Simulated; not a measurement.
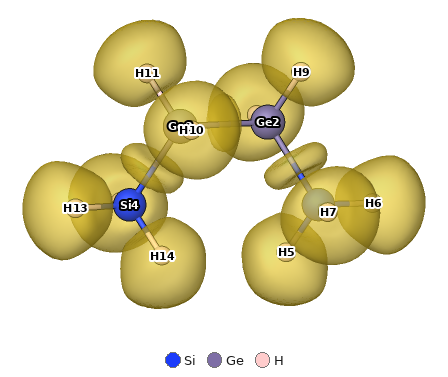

*Ge₂H₁₀Si₂ (SMILES [SiH3][GeH2][GeH2][SiH3]). Isosurface of the ELF at 0.75 (yellow), seen across its widest extent. Only the valence region is drawn (cores and ρ < 0.01 e/Å³ removed).*

Geometry: PBE0-D4/def2-TZVP.

The calculation used RKS PBE0-D4/def2-TZVPP.

```yaml
atoms:
  - { symbol: Si, position_ang: [-1.7730, 1.6043, -0.4971] }
  - { symbol: Ge, position_ang: [-0.3790, 0.9315, 1.3082] }
  - { symbol: Ge, position_ang: [1.5644, -0.2496, 0.4605] }
  - { symbol: Si, position_ang: [0.8777, -2.1193, -0.8385] }
  - { symbol: H, position_ang: [-2.2223, 0.4023, -1.2490] }
  - { symbol: H, position_ang: [-2.9685, 2.3435, -0.0118] }
  - { symbol: H, position_ang: [-1.0051, 2.4825, -1.4193] }
  - { symbol: H, position_ang: [-1.1597, -0.0072, 2.2480] }
  - { symbol: H, position_ang: [0.0646, 2.1565, 2.1298] }
  - { symbol: H, position_ang: [2.3912, 0.7156, -0.4106] }
  - { symbol: H, position_ang: [2.4557, -0.7072, 1.6305] }
  - { symbol: H, position_ang: [0.0479, -3.0288, -0.0045] }
  - { symbol: H, position_ang: [2.0472, -2.8760, -1.3591] }
  - { symbol: H, position_ang: [0.0589, -1.6481, -1.9872] }
```

Question: Describe the localisation domains.

Answer: At this value the surface marks out one region between bonded Ge–Ge atoms (shared pairs), two regions between bonded Ge–Si atoms (shared pairs) and ten regions around hydrogen nuclei.

Values along some short contacts:
Si–Ge (2.38 Å): the ELF peaks at about 0.95 between the atoms; a shared electron pair. Ge–Ge (2.43 Å): the ELF peaks at about 0.85 between the atoms, as expected for a shared electron pair.

The PBE0-D4/def2-TZVPP single point behind this (14 atoms in its input) took 6.5 s of wall time on 4 threads of Arm Neoverse V2. The command was `dft run in.yaml --threads 4 --pin off --events-out ev --progress --plain --max-ram 11315MiB`. The host was shared, so the time is rough. The program was a development build.
